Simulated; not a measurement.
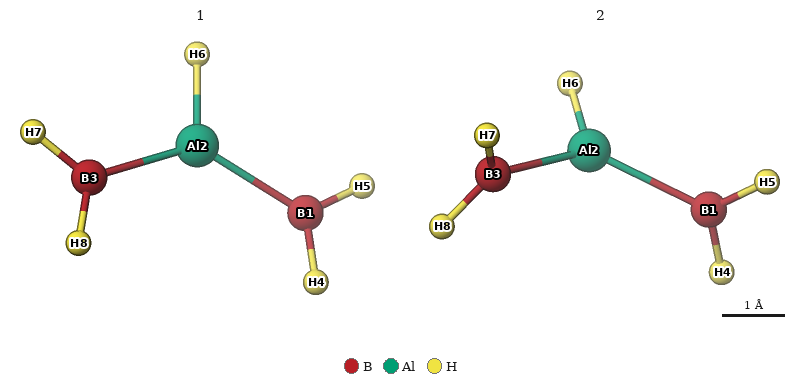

Two geometries of AlB$_{2}$H$_{5}$, drawn at one scale. One is the start of a relaxation, the other its converged end. The picture is a ball-and-stick view, seen at a tilt.

These are results of UHF/6-31G, not measurements. Set-up: collinear spin; force threshold 0.02 eV/Å; at most 50 steps.

Q: Which one is relaxed?

A: Structure 2 is the relaxed one. The run was meant to prepare an end point of a later path (hydrogen shift) calculation, from a guessed geometry; whether the relaxed structure still is that end point isn't judged here. The largest moves after the best rigid fit, 1.31 Å, are those of H5 and H7. Largest moves by element: H 1.31 Å, Al 0.32 Å, B 0.14 Å. Near-neighbour distances that change, for instance: Al2–B3 2.102 → 2.158 Å, Al2–H6 1.584 → 1.619 Å, B1–H4 1.183 → 1.193 Å. Bond angles that change, for instance: B1–Al2–B3 131.4° → 124.9°, B1–Al2–H6 114.4° → 117.5°, H4–B1–H5 112.9° → 115.2°. Among other motions, groups turn about Al2–B3 by about 90°, B1–Al2 by about 90°. After 19 accepted moves (23 points after the start) the energy has fallen by 10.6 kcal/mol. The largest force component goes from 0.93 to 0.0033 eV/Å. The line search rejected the trial steps at points 5, 9, 19, 22 of the run, counted from 0. The forces were under the threshold at step 3 (counted from 0), but the run went on from there.

Time and hardware: the run behind this (8 atoms in its input) took 15 s (wall time) on one thread of Arm Neoverse V2, with a peak memory of 0.091 GiB. Command: `dft run input.yaml --threads 1 --pin off --max-ram 2048MiB --backend cpu --events-out ev --progress --plain --runs-dir out`. The host was shared with other jobs. The program was a development build.
